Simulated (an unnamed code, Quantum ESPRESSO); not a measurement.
# 1T-GeS2, 1 layer in a field-effect set-up, part 3 of 7

Aim: where the induced charge goes and how the bands change when 1T-GeS2, 1 layer is doped by a gate.

Quantum ESPRESSO 7.5; plane-wave DFT, PBE, PseudoDojo norm-conserving pseudopotentials; geometry by the unnamed code with PAW datasets.

So far. Step 3 (Self-consistent run: neutral sheet, no gate): The run needed 13 iterations to bring the estimated error under 1e-07 Ry.

### 6. Bands along a path: neutral sheet, no gate

The density is frozen and the levels are solved along a path.

Contents of g0.bands.in:

```
&control
  prefix = 'g0.bands'
  outdir = './out'
  pseudo_dir = './pseudo'
  calculation = 'bands'
  tefield = .true.
  dipfield = .true.
/
&system
  ibrav = 0
  nat = 3
  ntyp = 2
  ecutwfc = 70
  ecutrho = 280
  occupations = 'smearing'
  smearing = 'fd'
  degauss = 0.004
  edir = 3
  emaxpos = 0.231812
  eopreg = 0.01
  eamp = 0.0
  nbnd = 19
/
&electrons
  conv_thr = 1e-07
  mixing_beta = 0.4
  electron_maxstep = 120
  mixing_mode = 'local-TF'
/
ATOMIC_SPECIES
  S   32.0600  S.dojo-sr-pbe-0.4.1-standard.upf
  Ge  72.6300  Ge.dojo-sr-pbe-0.4.1-standard.upf
CELL_PARAMETERS angstrom
  3.44532995904922 -0.00000000000000 0.00000000000000
  -1.72266497952461 2.98374326895623 0.00000000000000
  0.00000000000000 0.00000000000000 23.78885438200000
ATOMIC_POSITIONS crystal
  S   0.666666666667 0.333333333333 0.441298267569
  Ge  0.000000000000 0.000000000000 0.500000017654
  S   0.333333333333 0.666666666667 0.558701714776
K_POINTS crystal_b
4
  0.0000000000 0.0000000000 0.0000000000 14
  0.5000000000 0.0000000000 0.0000000000 14
  0.3333333333 0.3333333333 0.0000000000 14
  0.0000000000 0.0000000000 0.0000000000 1
```

Launch:

```sh
$ cp -r out/g0.save out/g0.bands.save
$ cp out/g0.xml out/g0.bands.xml
$ OMP_NUM_THREADS=1 mpirun -n 4 pw.x -nk 4 -in g0.bands.in > g0.bands.out
```

Log:

```text
[banner, memory and clock lines left out]
Program PWSCF v.7.5 starts

          URL

     Presently no symmetry can be used with electric field

     Atomic positions and unit cell read from directory:
     ./out/g0.bands.save/

     G-vector sticks info

     bravais-lattice index     =            0
     lattice parameter (alat)  =       6.5107  a.u.
     unit-cell volume          =    1650.2981 (a.u.)^3
     number of atoms/cell      =            3
     number of atomic types    =            2
     number of electrons       =        26.00
     number of Kohn-Sham states=           19
     kinetic-energy cutoff     =      70.0000  Ry
     charge density cutoff     =     280.0000  Ry
     Exchange-correlation= PBE
                           (   1   4   3   4   0   0   0)

     celldm(1)=   6.510730  celldm(2)=   0.000000  celldm(3)=   0.000000
     celldm(4)=   0.000000  celldm(5)=   0.000000  celldm(6)=   0.000000

     crystal axes: (cart. coord. in units of alat)
               a(1) = (   1.000000  -0.000000   0.000000 )
               a(2) = (  -0.500000   0.866025   0.000000 )
               a(3) = (   0.000000   0.000000   6.904667 )

     reciprocal axes: (cart. coord. in units 2 pi/alat)
               b(1) = (  1.000000  0.577350 -0.000000 )
               b(2) = (  0.000000  1.154701 -0.000000 )
               b(3) = ( -0.000000 -0.000000  0.144830 )

     PseudoPot. # 1 for S  read from file:
     ./pseudo/S.dojo-sr-pbe-0.4.1-standard.upf
     Pseudo is Norm-conserving + core correction, Zval =  6.0
     Generated using ONCVPSP code by D. R. Hamann
     Using radial grid of 1146 points,  6 beta functions with:
                l(1) =   0
                l(2) =   0
                l(3) =   1
                l(4) =   1
                l(5) =   2
                l(6) =   2

     PseudoPot. # 2 for Ge read from file:
     ./pseudo/Ge.dojo-sr-pbe-0.4.1-standard.upf
     Pseudo is Norm-conserving + core correction, Zval = 14.0
     Generated using ONCVPSP code by D. R. Hamann
     Using radial grid of 1560 points,  6 beta functions with:
                l(1) =   0
                l(2) =   0
                l(3) =   1
                l(4) =   1
                l(5) =   2
                l(6) =   2

     atomic species   valence    mass     pseudopotential
     S                 6.00    32.06000     S ( 1.00)
     Ge               14.00    72.63000     Ge( 1.00)

     No symmetry found

   Cartesian axes

     site n.     atom                  positions (alat units)
         1        S      tau(   1) = (   0.5000000   0.2886751   3.0470174  )
         2        Ge     tau(   2) = (   0.0000000   0.0000000   3.4523334  )
         3        S      tau(   3) = (  -0.0000000   0.5773503   3.8576490  )

     number of k points=    43  Fermi-Dirac smearing, width (Ry)=  0.0040
                       cart. coord. in units 2pi/alat
        k(    1) = (   0.0000000   0.0000000   0.0000000), wk =   0.0465116
        k(    2) = (   0.0357143   0.0206197   0.0000000), wk =   0.0465116
        k(    3) = (   0.0714286   0.0412393   0.0000000), wk =   0.0465116
        k(    4) = (   0.1071429   0.0618590   0.0000000), wk =   0.0465116
        k(    5) = (   0.1428571   0.0824786   0.0000000), wk =   0.0465116
        k(    6) = (   0.1785714   0.1030983   0.0000000), wk =   0.0465116
        k(    7) = (   0.2142857   0.1237179   0.0000000), wk =   0.0465116
        k(    8) = (   0.2500000   0.1443376   0.0000000), wk =   0.0465116
        k(    9) = (   0.2857143   0.1649572   0.0000000), wk =   0.0465116
        k(   10) = (   0.3214286   0.1855769   0.0000000), wk =   0.0465116
        k(   11) = (   0.3571429   0.2061965   0.0000000), wk =   0.0465116
        k(   12) = (   0.3928571   0.2268162   0.0000000), wk =   0.0465116
        k(   13) = (   0.4285714   0.2474358   0.0000000), wk =   0.0465116
        k(   14) = (   0.4642857   0.2680555   0.0000000), wk =   0.0465116
        k(   15) = (   0.5000000   0.2886751   0.0000000), wk =   0.0465116
        k(   16) = (   0.4880952   0.3092948   0.0000000), wk =   0.0465116
        k(   17) = (   0.4761905   0.3299144   0.0000000), wk =   0.0465116
        k(   18) = (   0.4642857   0.3505341   0.0000000), wk =   0.0465116
        k(   19) = (   0.4523810   0.3711537   0.0000000), wk =   0.0465116
        k(   20) = (   0.4404762   0.3917734   0.0000000), wk =   0.0465116
        k(   21) = (   0.4285714   0.4123930   0.0000000), wk =   0.0465116
        k(   22) = (   0.4166667   0.4330127   0.0000000), wk =   0.0465116
        k(   23) = (   0.4047619   0.4536324   0.0000000), wk =   0.0465116
        k(   24) = (   0.3928571   0.4742520   0.0000000), wk =   0.0465116
        k(   25) = (   0.3809524   0.4948717   0.0000000), wk =   0.0465116
        k(   26) = (   0.3690476   0.5154913   0.0000000), wk =   0.0465116
        k(   27) = (   0.3571429   0.5361110   0.0000000), wk =   0.0465116
        k(   28) = (   0.3452381   0.5567306   0.0000000), wk =   0.0465116
        k(   29) = (   0.3333333   0.5773503   0.0000000), wk =   0.0465116
        k(   30) = (   0.3095238   0.5361110   0.0000000), wk =   0.0465116
        k(   31) = (   0.2857143   0.4948717   0.0000000), wk =   0.0465116
        k(   32) = (   0.2619048   0.4536324   0.0000000), wk =   0.0465116
        k(   33) = (   0.2380952   0.4123930   0.0000000), wk =   0.0465116
        k(   34) = (   0.2142857   0.3711537   0.0000000), wk =   0.0465116
        k(   35) = (   0.1904762   0.3299144   0.0000000), wk =   0.0465116
        k(   36) = (   0.1666667   0.2886751   0.0000000), wk =   0.0465116
        k(   37) = (   0.1428571   0.2474358   0.0000000), wk =   0.0465116
        k(   38) = (   0.1190476   0.2061965   0.0000000), wk =   0.0465116
        k(   39) = (   0.0952381   0.1649572   0.0000000), wk =   0.0465116
        k(   40) = (   0.0714286   0.1237179   0.0000000), wk =   0.0465116
        k(   41) = (   0.0476190   0.0824786   0.0000000), wk =   0.0465116
        k(   42) = (   0.0238095   0.0412393   0.0000000), wk =   0.0465116
        k(   43) = (   0.0000000   0.0000000   0.0000000), wk =   0.0465116

     Dense  grid:   130709 G-vectors     FFT dimensions: (  36,  36, 240)

     The potential is recalculated from file :
     ./out/g0.bands.save/charge-density

     Adding external electric field

     Computed dipole along edir(3) :
        Dipole               -0.0003 Ry au,         -0.0009 Debye
        Dipole field         -0.0000 Ry au,

        Potential amp.        0.0002 Ry
        Total length         44.5049 bohr

     Starting wfcs are   17 randomized atomic wfcs +    2 random wfcs

     Band Structure Calculation
[...]
k = 0.3571 0.2062 0.0000 ( 16307 PWs)   bands (ev):

   -27.7529 -27.7217 -27.7193 -27.7073 -27.6989 -16.2805 -14.7543 -10.4591
    -7.8545  -5.8446  -5.7028  -4.0093  -3.5425  -2.0205   1.7734   2.5893
     3.0746   3.6496   4.7185

          k = 0.3929 0.2268 0.0000 ( 16341 PWs)   bands (ev):

   -27.7547 -27.7229 -27.7185 -27.7064 -27.6974 -15.9945 -14.7343 -10.7765
    -8.0808  -5.8269  -5.8143  -4.0118  -3.5930  -2.2286   1.7030   2.5562
     3.1093   3.4492   5.1048

          k = 0.4286 0.2474 0.0000 ( 16315 PWs)   bands (ev):

   -27.7560 -27.7237 -27.7180 -27.7054 -27.6962 -15.7152 -14.7725 -11.0226
    -8.2616  -5.8950  -5.7779  -4.0306  -3.6312  -2.3826   1.6363   2.5860
     3.1262   3.2300   5.5469

          k = 0.4643 0.2681 0.0000 ( 16327 PWs)   bands (ev):

   -27.7569 -27.7242 -27.7178 -27.7048 -27.6954 -15.4718 -14.8622 -11.1766
    -8.3791  -5.9439  -5.7307  -4.0531  -3.6549  -2.4762   1.5895   2.6742
     3.0218   3.1332   6.0289

          k = 0.5000 0.2887 0.0000 ( 16348 PWs)   bands (ev):

   -27.7572 -27.7243 -27.7177 -27.7046 -27.6952 -15.3522 -14.9292 -11.2287
    -8.4199  -5.9602  -5.7115  -4.0632  -3.6630  -2.5074   1.5728   2.7733
     2.8818   3.1350   6.5025

          k = 0.4881 0.3093 0.0000 ( 16346 PWs)   bands (ev):

   -27.7570 -27.7243 -27.7179 -27.7046 -27.6952 -15.3483 -14.9259 -11.2314
    -8.4142  -5.9973  -5.7161  -4.0587  -3.6865  -2.4706   1.6116   2.7848
     2.8852   3.1214   6.5082

          k = 0.4762 0.3299 0.0000 ( 16324 PWs)   bands (ev):

   -27.7565 -27.7241 -27.7182 -27.7048 -27.6953 -15.3369 -14.9163 -11.2395
    -8.3974  -6.1014  -5.7308  -4.0472  -3.7530  -2.3663   1.7245   2.8163
     2.8954   3.0868   6.5250

          k = 0.4643 0.3505 0.0000 ( 16322 PWs)   bands (ev):

   -27.7557 -27.7238 -27.7188 -27.7052 -27.6953 -15.3179 -14.9007 -11.2536
    -8.3693  -6.2548  -5.7582  -4.0324  -3.8520  -2.2107   1.9021   2.8478
     2.9119   3.0594   6.5526

          k = 0.4524 0.3712 0.0000 ( 16320 PWs)   bands (ev):

   -27.7547 -27.7233 -27.7197 -27.7057 -27.6953 -15.2917 -14.8797 -11.2742
    -8.3301  -6.4375  -5.8025  -4.0175  -3.9685  -2.0246   2.1313   2.8290
     2.9340   3.1021   6.5900

          k = 0.4405 0.3918 0.0000 ( 16310 PWs)   bands (ev):

   -27.7533 -27.7228 -27.7208 -27.7063 -27.6955 -15.2586 -14.8541 -11.3021
    -8.2800  -6.6319  -5.8688  -4.0862  -4.0043  -1.8286   2.3975   2.7641
     2.9607   3.2246   6.6356

          k = 0.4286 0.4124 0.0000 ( 16298 PWs)   bands (ev):

   -27.7517 -27.7221 -27.7221 -27.7070 -27.6955 -15.2191 -14.8252 -11.3377
    -8.2192  -6.8241  -5.9619  -4.1903  -3.9941  -1.6411   2.6848   2.6925
     2.9909   3.4013   6.6870

          k = 0.4167 0.4330 0.0000 ( 16302 PWs)   bands (ev):

   -27.7500 -27.7236 -27.7213 -27.7078 -27.6957 -15.1739 -14.7946 -11.3811
    -8.1479  -7.0035  -6.0839  -4.2703  -3.9879  -1.4763   2.6333   2.9689
     3.0306   3.6249   6.7172

          k = 0.4048 0.4536 0.0000 ( 16296 PWs)   bands (ev):

   -27.7481 -27.7253 -27.7205 -27.7087 -27.6958 -15.1235 -14.7644 -11.4318
    -8.0665  -7.1627  -6.2330  -4.3212  -3.9869  -1.3434   2.5961   3.0435
     3.2659   3.8932   6.6910

          k = 0.3929 0.4743 0.0000 ( 16286 PWs)   bands (ev):

   -27.7461 -27.7270 -27.7195 -27.7096 -27.6959 -15.0690 -14.7373 -11.4877
    -7.9757  -7.2964  -6.4030  -4.3432  -3.9925  -1.2462   2.5854   3.0656
     3.5170   4.2030   6.5388

          k = 0.3810 0.4949 0.0000 ( 16258 PWs)   bands (ev):

   -27.7441 -27.7288 -27.7185 -27.7105 -27.6961 -15.0114 -14.7165 -11.5459
    -7.8764  -7.4016  -6.5855  -4.3401  -4.0062  -1.1831   2.6021   3.0748
     3.7211   4.5476   6.4350

          k = 0.3690 0.5155 0.0000 ( 16270 PWs)   bands (ev):

   -27.7421 -27.7307 -27.7175 -27.7116 -27.6962 -14.9517 -14.7059 -11.6014
    -7.7707  -7.4770  -6.7708  -4.3165  -4.0295  -1.1479   2.6441   3.0656
     3.8654   4.9137   6.3930

          k = 0.3571 0.5361 0.0000 ( 16254 PWs)   bands (ev):

   -27.7401 -27.7326 -27.7164 -27.7126 -27.6962 -14.8915 -14.7096 -11.6487
    -7.6631  -7.5231  -6.9472  -4.2770  -4.0637  -1.1326   2.7079   3.0324
     3.9507   5.2746   6.4006

          k = 0.3452 0.5567 0.0000 ( 16224 PWs)   bands (ev):

   -27.7381 -27.7344 -27.7154 -27.7135 -27.6962 -14.8321 -14.7315 -11.6813
    -7.5685  -7.5413  -7.0942  -4.2258  -4.1094  -1.1287   2.7892   2.9714
     3.9903   5.5669   6.3295

          k = 0.3333 0.5774 0.0000 ( 16227 PWs)   bands (ev):

   -27.7363 -27.7363 -27.7144 -27.7144 -27.6962 -14.7753 -14.7750 -11.6932
    -7.5341  -7.5341  -7.1596  -4.1666  -4.1663  -1.1288   2.8835   2.8838
     4.0007   5.6754   6.3821

          k = 0.3095 0.5361 0.0000 ( 16253 PWs)   bands (ev):

   -27.7397 -27.7329 -27.7162 -27.7128 -27.6962 -14.9329 -14.6756 -11.6389
    -7.7008  -7.4558  -6.9757  -4.3088  -4.0353  -1.1206   2.6536   3.0950
     3.9711   5.4832   6.0095

          k = 0.2857 0.4949 0.0000 ( 16255 PWs)   bands (ev):

   -27.7425 -27.7301 -27.7176 -27.7117 -27.6961 -15.1771 -14.6065 -11.4724
    -7.8729  -7.3159  -6.6625  -4.4690  -3.9054  -1.0867   2.4084   3.3077
     3.8863   5.2186   5.5381

          k = 0.2619 0.4536 0.0000 ( 16271 PWs)   bands (ev):

   -27.7446 -27.7279 -27.7187 -27.7112 -27.6962 -15.4819 -14.5794 -11.2067
    -7.9435  -7.1451  -6.3135  -4.6123  -3.7957  -1.0283   2.2041   3.4793
     3.7456   5.0115   5.0728

          k = 0.2381 0.4124 0.0000 ( 16275 PWs)   bands (ev):

   -27.7459 -27.7264 -27.7192 -27.7110 -27.6967 -15.8174 -14.5997 -10.8662
    -7.8923  -6.9756  -5.9471  -4.6968  -3.7213  -0.9561   2.0715   3.5529
     3.5609   4.6547   4.8923

          k = 0.2143 0.3712 0.0000 ( 16297 PWs)   bands (ev):

   -27.7464 -27.7256 -27.7192 -27.7109 -27.6979 -16.1592 -14.6656 -10.4788
    -7.7168  -6.8329  -5.5759  -4.6855  -3.6906  -0.8803   2.0158   3.3538
     3.4774   4.3078   4.8630

          k = 0.1905 0.3299 0.0000 ( 16305 PWs)   bands (ev):

   -27.7461 -27.7256 -27.7186 -27.7107 -27.6997 -16.4899 -14.7681 -10.0757
    -7.4252  -6.7160  -5.2136  -4.5657  -3.7022  -0.8048   2.0138   3.1531
     3.2578   4.0429   4.7457

          k = 0.1667 0.2887 0.0000 ( 16325 PWs)   bands (ev):

   -27.7454 -27.7265 -27.7176 -27.7104 -27.7020 -16.7978 -14.8944  -9.6945
    -7.0321  -6.5855  -4.8768  -4.3596  -3.7442  -0.7266   2.0109   2.9495
     2.9975   3.8471   4.4316

          k = 0.1429 0.2474 0.0000 ( 16363 PWs)   bands (ev):

   -27.7442 -27.7280 -27.7161 -27.7100 -27.7047 -17.0748 -15.0309  -9.3775
    -6.5556  -6.3811  -4.5883  -4.1105  -3.7933  -0.6395   1.9478   2.6022
     2.9072   3.6704   4.0923

          k = 0.1190 0.2062 0.0000 ( 16339 PWs)   bands (ev):

   -27.7428 -27.7300 -27.7143 -27.7096 -27.7072 -17.3155 -15.1652  -9.1556
    -6.0569  -6.0165  -4.3848  -3.8624  -3.8093  -0.5449   1.8172   2.2464
     2.8208   3.4535   3.7622

          k = 0.0952 0.1650 0.0000 ( 16347 PWs)   bands (ev):

   -27.7414 -27.7324 -27.7124 -27.7101 -27.7085 -17.5162 -15.2873  -9.0290
    -5.6090  -5.4401  -4.3033  -3.7502  -3.6498  -0.4704   1.6505   1.9151
     2.6081   3.2260   3.4558

          k = 0.0714 0.1237 0.0000 ( 16345 PWs)   bands (ev):

   -27.7401 -27.7346 -27.7118 -27.7107 -27.7083 -17.6745 -15.3894  -8.9713
    -5.0742  -4.8635  -4.3068  -3.6430  -3.4937  -0.4853   1.4560   1.6718
     2.2324   3.0666   3.1861

          k = 0.0476 0.0825 0.0000 ( 16343 PWs)   bands (ev):

   -27.7392 -27.7366 -27.7131 -27.7092 -27.7081 -17.7886 -15.4661  -8.9519
    -4.5148  -4.4109  -4.2621  -3.5425  -3.4049  -0.6524   1.1978   1.5813
     1.8768   2.9643   2.9696

          k = 0.0238 0.0412 0.0000 ( 16287 PWs)   bands (ev):

   -27.7384 -27.7378 -27.7138 -27.7082 -27.7080 -17.8574 -15.5135  -8.9485
    -4.3895  -4.0232  -3.9213  -3.4691  -3.3948  -0.8998   0.9076   1.6081
     1.6892   2.8228   2.9035

          k = 0.0000 0.0000 0.0000 ( 16337 PWs)   bands (ev):

   -27.7383 -27.7383 -27.7141 -27.7080 -27.7080 -17.8804 -15.5295  -8.9487
    -4.3968  -3.7812  -3.7812  -3.4367  -3.4367  -1.0240   0.7756   1.6371
     1.6371   2.7690   2.8829

     XML data file, pseudopotentials, collected wavefunctions

```

Hardware: 4 MPI ranks of Intel Xeon 6975P-C (Granite Rapids), shared host.

Numbers from this step:

| Item | Value |
| --- | --- |
| valence top, on the run's zero | -3.238 eV |
| conduction bottom, on the run's zero | -2.507 eV |
| gap by band count | 0.7309 eV |

Band numbers count within the set of bands kept for display. Electronic bands along the path, in eV, zero at the highest filled level of the SCF mesh; v1 is the highest filled band, c1 the lowest empty one:

| point | v4 | v3 | v2 | v1 | c1 | c2 | c3 | c4 |
| --- | --- | --- | --- | --- | --- | --- | --- | --- |
| Γ | -0.53 | -0.53 | -0.19 | -0.19 | 2.22 | 4.02 | 4.88 | 4.88 |
| M | -2.71 | -2.46 | -0.82 | -0.42 | 0.74 | 4.82 | 6.02 | 6.13 |
| K | -4.29 | -3.91 | -0.92 | -0.92 | 2.12 | 6.13 | 6.13 | 7.25 |
| Γ | -0.53 | -0.53 | -0.19 | -0.19 | 2.22 | 4.02 | 4.88 | 4.88 |

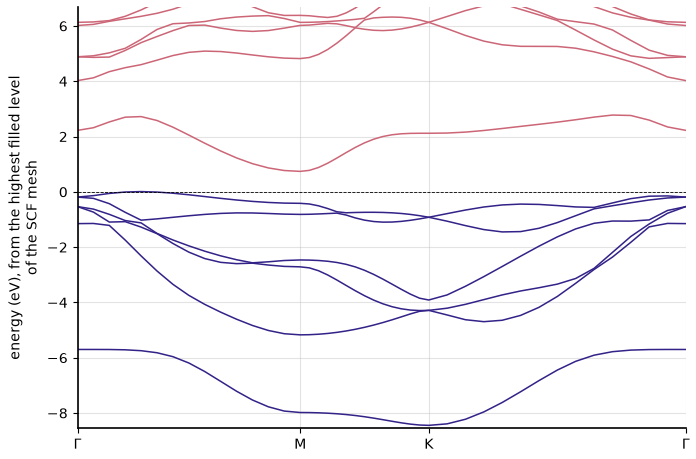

Electronic bands along the path; lines of filled and empty bands in two colours.

Along this path the valence top lies between Γ and M and the conduction bottom at M.

[end of part 3 of 7]

[Logs are printed without paths, hosts, clocks, repeated set-up lines and the standing remarks that a program may print on its own settings, such as how far it seeks lower states.]

[Hosts, paths, dates, database ids (printed as entryN), source tags and the programs' standing remarks are cut or masked in the printed files.]

[Maps of the electrostatic potential energy from the unnamed code leave out the sawtooth potential of an applied field or a dipole correction, so their vacuum need not be flat; planar profiles and work functions include it.]
